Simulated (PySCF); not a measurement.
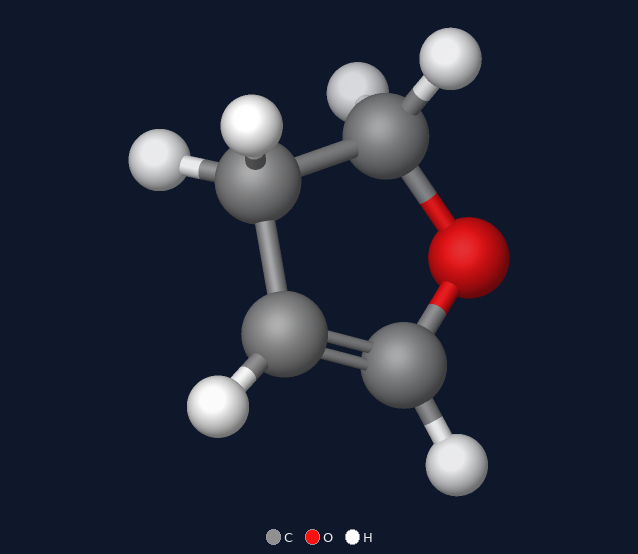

A ball-and-stick model of a molecule. Multiple sticks mark multiple bonds (one Kekulé form).

The geometry was computed by an optimisation with PBE0-D3(BJ)/def2-SVP. No frequency run is at hand to confirm it as a minimum.

> What is the molecular formula?

C₄H₆O, 11 atoms: 4 carbon, 6 hydrogen and 1 oxygen.

> Describe its rings.

Independent rings (smallest set): 1 of 5 members.

> Give the symmetry (Schoenflies symbol).

Cs.

> Name some functional groups or characteristic bonds that it holds.

Among them: ether, alkene.

More results for the same structure follow; atom numbers are the same in all pictures, views and colours differ.

### NMR shielding

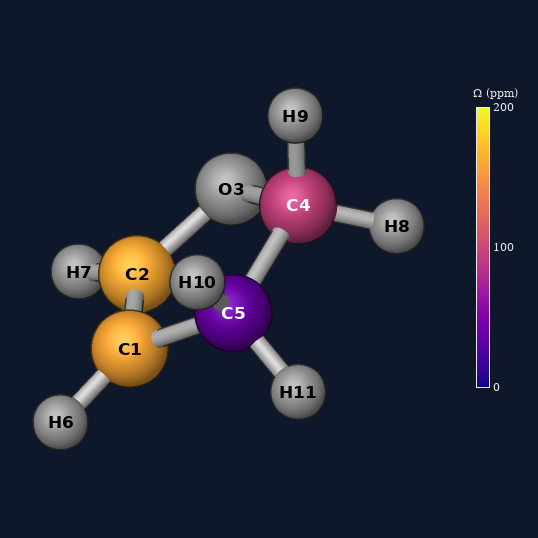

The C atoms are coloured by the span of their shielding tensor. No frequency run is at hand to confirm it as a minimum. Level of theory: GIAO PBE0/pcSseg-1 NMR shielding, non-relativistic, IEF-PCM chloroform (PySCF 2.14.0). Principal shieldings σ11 ≤ σ22 ≤ σ33, span Ω = σ33 − σ11, skew κ = 3(σiso − σ22)/Ω.

Give the shielding tensors of the C atoms.

```
atom    σ11    σ22    σ33   σiso      Ω      κ
  C1  −17.7  122.7  142.8   82.6  160.4  −0.75
  C2  −69.5   68.3   93.6   30.8  163.1  −0.69
  C4   72.6  100.9  168.8  114.1   96.2   0.41
  C5  130.4  158.8  169.4  152.9   39.0  −0.46
```

Shieldings and span in ppm.

### Levels of theory compared

No frequency run is at hand to confirm it as a minimum. Program: PySCF 2.14.0.

Compare HOMO energy (eV), dipole (D), HOMO–LUMO gap (eV) at these levels: B3LYP/def2-SVPD; B3LYP/def2-SVPD in benzene (IEF-PCM); B3LYP/def2-SVPD in chloroform (IEF-PCM); BHandHLYP/aug-pcX-1 (pcseg-1 on H); PBE0/pcSseg-1 in benzene (IEF-PCM); PBE0/pcSseg-1 in chloroform (IEF-PCM).

```csv
level,HOMO energy (eV),dipole (D),HOMO–LUMO gap (eV)
B3LYP/def2-SVPD,−5.91,1.20,6.41
B3LYP/def2-SVPD in benzene (IEF-PCM),−5.90,1.38,6.43
B3LYP/def2-SVPD in chloroform (IEF-PCM),−5.90,1.51,6.44
BHandHLYP/aug-pcX-1 (pcseg-1 on H),−7.19,1.23,8.02
PBE0/pcSseg-1 in benzene (IEF-PCM),−6.06,1.33,6.99
PBE0/pcSseg-1 in chloroform (IEF-PCM),−6.07,1.43,7.00
```

### Ring current

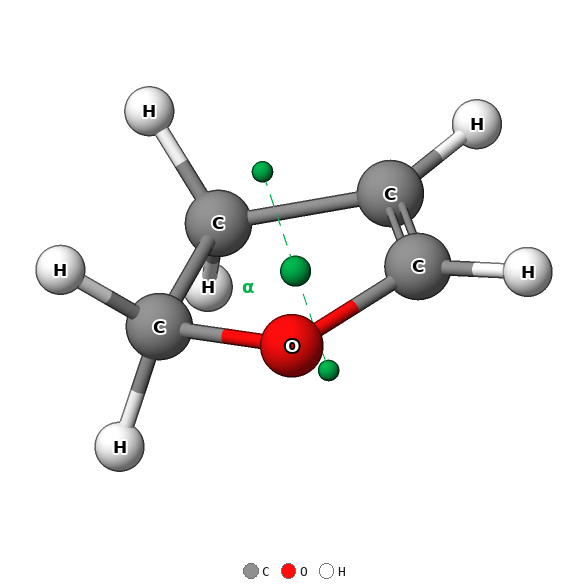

The small points mark where nucleus-independent chemical shifts (NICS) were computed: at the centre of each lettered ring and 1 Å above and below it. No frequency run is at hand to confirm it as a minimum. Method: GIAO PBE0/pcSseg-1 NMR shielding, non-relativistic, IEF-PCM chloroform (PySCF 2.14.0).

Give NICS(0), NICS(1) and the out-of-plane component NICS(1)zz for each ring (means of the two sides).

```csv
ring,members,NICS(0),NICS(1),NICS(1)zz
α,C4O,−4.3,−2.1,−3.5
```

Values in ppm.

> What do the values say about the ring currents?

Ring α: weak, as in a non-aromatic ring. NICS is one index among several.

Timing: 7 timed runs behind this (inputs of 11 atoms) took 19 to 38 s of wall time each (median 27 s), on one thread (processor not recorded). For example: PBE0/pcSseg-1 NMR shielding (2 runs), 19 to 22 s each; TDDFT B3LYP/def2-SVPD (3 runs), 26 to 33 s each; PBE0-D3(BJ)/def2-SVP geometry optimisation, 38 s. The times give a sense of scale, and aren't a controlled comparison.
